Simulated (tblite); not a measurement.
# C4H7 (cyclobutyl radical) at IPEA1-xTB

We compute a geometry optimisation of C4H7 (cyclobutyl radical). Input form: a Python script.

The calculation is run with tblite 0.8.0.

7 further runs of the same task are left out: 7 set aside as unsound or not needed.

**1. The system as given**

C4H7: 11 atoms, total charge 0, spin state doublet. As SMILES, `[CH]1CCC1`. The shape is that of a PBE0-D4/def2-TZVP optimisation. The run starts from this shape.

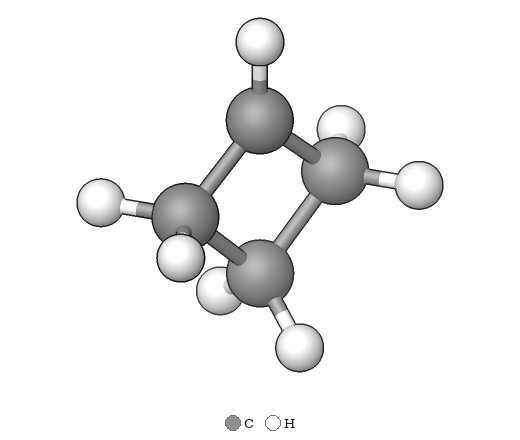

Viewed from a chosen angle; carbon grey, hydrogen white.

**2. A geometry optimisation at IPEA1-xTB**

Input file job.py:

```python
import json
import numpy as np
from tblite.interface import Calculator
from tblite.interface import symbols_to_numbers
from scipy.optimize import minimize

geometry = """
C     -0.334000     0.671100    -0.857500
C     -0.005200     0.938800     0.573800
C      0.284100    -0.578000     0.730100
C     -0.057900    -0.793200    -0.768300
H     -0.643200     1.312600    -1.673200
H     -0.827300     1.322400     1.191300
H      0.856800     1.594900     0.749900
H     -0.382800    -1.093600     1.421600
H      1.313300    -0.817400     0.998700
H      0.773100    -1.159600    -1.384700
H     -0.911700    -1.455000    -0.961000
"""
lines = [l.split() for l in geometry.strip().splitlines()]
symbols = [l[0] for l in lines]
numbers = np.array(symbols_to_numbers(symbols))
positions = np.array([l[1:4] for l in lines], float) / 0.5291772

calculator = Calculator("IPEA1-xTB", numbers, positions, charge=0, uhf=1)
calculator.set("verbosity", 0)
calculator.set("accuracy", 0.01)
last, frames, energies, grads = [None], [], [], []

def fun(x):
    calculator.update(x.reshape(-1, 3))
    last[0] = calculator.singlepoint(last[0])
    return float(last[0].get('energy')), last[0].get('gradient').ravel()

def show(x):
    e, g = fun(x)
    frames.append(x.reshape(-1, 3).tolist())
    energies.append(e)
    grads.append(g.reshape(-1, 3).tolist())
    print(f"{len(energies) - 1:4d} {e:16.9f} {np.abs(g).max():12.3e} {np.linalg.norm(g):12.3e}")

print("step      energy/Eh       max grad     grad norm")
show(positions.ravel())
opt = minimize(fun, positions.ravel(), jac=True, method="BFGS", callback=show, options={"gtol": 3e-05, "maxiter": 500})
print("converged:", opt.success, "-", opt.message)
fun(opt.x)
result = last[0]
final = opt.x.reshape(-1, 3)
print("final geometry (angstrom)")
for s, p in zip(symbols, final * 0.529177210903):
    print(f"{s:<2} {p[0]:12.6f} {p[1]:12.6f} {p[2]:12.6f}")
print(f"Total energy: {result.get('energy'):.8f} Eh")
eps = np.atleast_2d(result.get("orbital-energies")) * 27.211386
occ = np.atleast_2d(result.get("orbital-occupations"))
filled = occ.sum(axis=0) if eps.shape[0] == 1 else occ[0]
homo = np.nonzero(filled > 0.5)[0].max()
print("  MO   occupation   energy/eV")
for i in range(max(0, homo - 4), min(eps.shape[1], homo + 5)):
    print(f"{i + 1:4d} {filled[i]:10.4f} {eps[0, i]:12.4f}")
mu = result.get("dipole") * 2.541746
print(f"dipole: {np.linalg.norm(mu):.4f} D, components " + " ".join(f"{c:.4f}" for c in mu))
q = result.get("charges")
print("Charges:", " ".join(f"{s}{i + 1}={c:+.4f}" for i, (s, c) in enumerate(zip(symbols, q))))
out = {k: np.asarray(result.get(k)).tolist() for k in ("energy", "gradient", "charges", "dipole", "orbital-energies", "orbital-occupations")}
out.update(symbols=symbols, positions=(positions * 0.529177210903).tolist(), final=final.tolist(), frames=frames, step_energies=energies, grads=grads, success=bool(opt.success))
json.dump(out, open("results.json", "w"))
```

Command:

```console
$ python job.py
```

The log of the run:

```text
step      energy/Eh       max grad     grad norm
   0    -13.486485514    6.092e-03    1.441e-02
   1    -13.486625545    2.407e-03    7.017e-03
   2    -13.486688704    1.585e-03    4.542e-03
   3    -13.486713111    8.857e-04    2.930e-03
   4    -13.486722564    6.562e-04    2.128e-03
   5    -13.486730031    7.901e-04    2.010e-03
   6    -13.486736840    6.735e-04    1.830e-03
   7    -13.486740650    3.947e-04    1.172e-03
   8    -13.486742012    2.244e-04    5.991e-04
   9    -13.486742445    1.672e-04    4.192e-04
  10    -13.486742698    1.558e-04    3.828e-04
  11    -13.486742955    1.596e-04    3.798e-04
  12    -13.486743211    1.656e-04    3.750e-04
  13    -13.486743443    1.576e-04    3.698e-04
  14    -13.486743690    1.988e-04    4.153e-04
  15    -13.486744089    2.557e-04    5.695e-04
  16    -13.486744783    3.321e-04    8.258e-04
  17    -13.486746053    4.455e-04    1.210e-03
  18    -13.486748445    7.292e-04    1.843e-03
  19    -13.486752730    1.333e-03    2.991e-03
  20    -13.486757888    2.643e-03    5.155e-03
  21    -13.486785605    3.595e-03    7.906e-03
  22    -13.486833117    3.162e-03    9.119e-03
  23    -13.486917667    3.550e-03    9.941e-03
  24    -13.487053761    4.927e-03    1.077e-02
  25    -13.487106925    4.024e-03    1.063e-02
  26    -13.487199537    4.164e-03    9.915e-03
  27    -13.487344198    3.478e-03    7.887e-03
  28    -13.487449771    1.999e-03    5.275e-03
  29    -13.487466973    3.170e-03    4.846e-03
  30    -13.487487526    1.005e-03    2.173e-03
  31    -13.487494719    6.959e-04    1.537e-03
  32    -13.487498364    4.269e-04    1.395e-03
  33    -13.487501318    4.291e-04    1.087e-03
  34    -13.487503122    2.506e-04    6.617e-04
  35    -13.487503802    1.930e-04    5.293e-04
  36    -13.487504275    1.820e-04    5.319e-04
  37    -13.487504866    1.731e-04    5.534e-04
  38    -13.487505559    2.231e-04    5.703e-04
  39    -13.487506243    3.354e-04    5.947e-04
  40    -13.487506889    3.582e-04    6.187e-04
  41    -13.487507579    3.013e-04    6.368e-04
  42    -13.487508394    3.155e-04    6.785e-04
  43    -13.487509320    3.671e-04    7.566e-04
  44    -13.487510277    3.485e-04    8.041e-04
  45    -13.487511228    2.848e-04    7.625e-04
  46    -13.487512185    2.601e-04    6.961e-04
  47    -13.487513171    3.015e-04    7.534e-04
  48    -13.487514232    4.409e-04    8.923e-04
  49    -13.487515357    3.932e-04    9.215e-04
  50    -13.487516431    3.146e-04    7.930e-04
  51    -13.487517431    2.893e-04    7.348e-04
  52    -13.487518532    4.411e-04    8.998e-04
  53    -13.487519850    5.865e-04    1.059e-03
  54    -13.487520997    4.618e-04    8.607e-04
  55    -13.487521509    1.792e-04    3.757e-04
  56    -13.487521599    3.832e-05    7.475e-05
  57    -13.487521604    7.979e-06    1.455e-05
converged: True - Optimization terminated successfully.
final geometry (angstrom)
C     -0.437699     0.661122    -0.840536
C     -0.058054     0.926968     0.578585
C      0.291967    -0.570064     0.719599
C     -0.110334    -0.792872    -0.754177
H     -0.330569     1.315889    -1.689601
H     -0.860817     1.268732     1.237300
H      0.783834     1.617440     0.713255
H     -0.315076    -1.112787     1.443821
H      1.346007    -0.759444     0.922576
H      0.700451    -1.127029    -1.413444
H     -0.944511    -1.484955    -0.896679
Total energy: -13.48752160 Eh
  MO   occupation   energy/eV
   8     2.0000     -13.9908
   9     2.0000     -13.4216
  10     2.0000     -12.5218
  11     2.0000     -12.4989
  12     1.0000      -8.4756
  13     0.0000      -5.5507
  14     0.0000      -2.4601
  15     0.0000      -1.4900
  16     0.0000       4.5825
dipole: 0.7953 D, components 0.7213 -0.2186 0.2539
Charges: C1=-0.0588 C2=-0.0383 C3=-0.0390 C4=-0.0383 H5=+0.0244 H6=+0.0205 H7=+0.0310 H8=+0.0221 H9=+0.0248 H10=+0.0310 H11=+0.0205
```

It took 2.6 s on 1 thread of Intel Xeon at 2.50GHz (Skylake/Cascade Lake), shared host.

The path in brief:

| step | energy from the first frame kept (eV) | largest force (eV/Å) |
| --- | --- | --- |
| 0 | 0.0000 | 0.4114 |
| 3 | -0.0062 | 0.0577 |
| 6 | -0.0068 | 0.0403 |
| 9 | -0.0070 | 0.0086 |
| 12 | -0.0070 | 0.0105 |
| 15 | -0.0070 | 0.0158 |
| 18 | -0.0072 | 0.0582 |
| 21 | -0.0082 | 0.2572 |
| 24 | -0.0155 | 0.3467 |
| 27 | -0.0234 | 0.2005 |
| 30 | -0.0273 | 0.0653 |
| 33 | -0.0276 | 0.0238 |
| 36 | -0.0277 | 0.0110 |
| 39 | -0.0278 | 0.0193 |
| 42 | -0.0278 | 0.0207 |
| 45 | -0.0279 | 0.0230 |
| 48 | -0.0280 | 0.0295 |
| 51 | -0.0281 | 0.0161 |
| 54 | -0.0282 | 0.0315 |
| 57 | -0.0282 | 0.0004 |

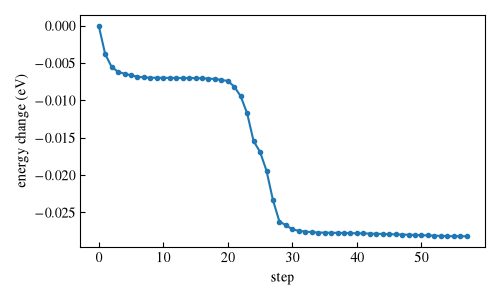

Energy along the run.

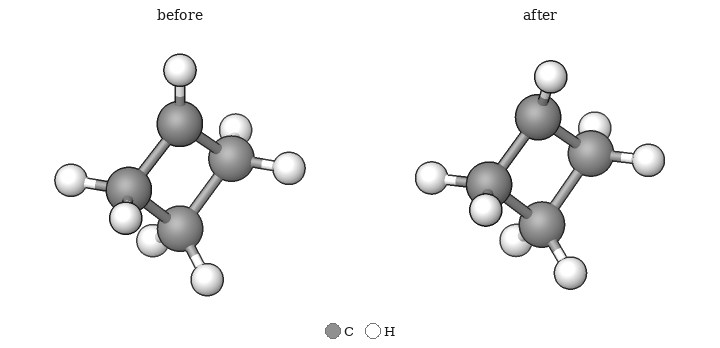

Before and after, at one scale.

After the run. Bond lengths: C1–C2 1.493 Å, C2–C3 1.544 Å, C1–C4 1.493 Å, C3–C4 1.544 Å, C1–H5 1.078 Å, C2–H6 1.093 Å, C2–H7 1.097 Å, C3–H8 1.090 Å, C3–H9 1.090 Å, C4–H10 1.097 Å, C4–H11 1.093 Å. Some angles: C1–C2–C3 88.4°, C2–C1–C4 93.6°, C2–C3–C4 89.6°, C1–C4–C3 88.4°, C1–C2–H6 116.2°, C1–C2–H7 115.1°, C3–C2–H6 114.5°, C3–C2–H7 115.2°, C2–C1–H5 128.0°, C4–C1–H5 128.0°.

**3. Outcome**

Level: IPEA1-xTB.

| quantity | value |
| --- | --- |
| total energy at the end | -13.48752 Eh |
| dipole moment | 0.80 D |
| HOMO energy (as the program lists it) | -8.48 eV |
| LUMO energy (as the program lists it) | -5.55 eV |

**Reading.** At the final geometry: Bond lengths: C1–C2 1.493 Å, C2–C3 1.544 Å, C1–C4 1.493 Å, C3–C4 1.544 Å, C1–H5 1.078 Å, C2–H6 1.093 Å, C2–H7 1.097 Å, C3–H8 1.090 Å, C3–H9 1.090 Å, C4–H10 1.097 Å, C4–H11 1.093 Å. Some angles: C1–C2–C3 88.4°, C2–C1–C4 93.6°, C2–C3–C4 89.6°, C1–C4–C3 88.4°, C1–C2–H6 116.2°, C1–C2–H7 115.1°, C3–C2–H6 114.5°, C3–C2–H7 115.2°, C2–C1–H5 128.0°, C4–C1–H5 128.0°. The optimisation took 57 steps and changed the energy by -0.028 eV.
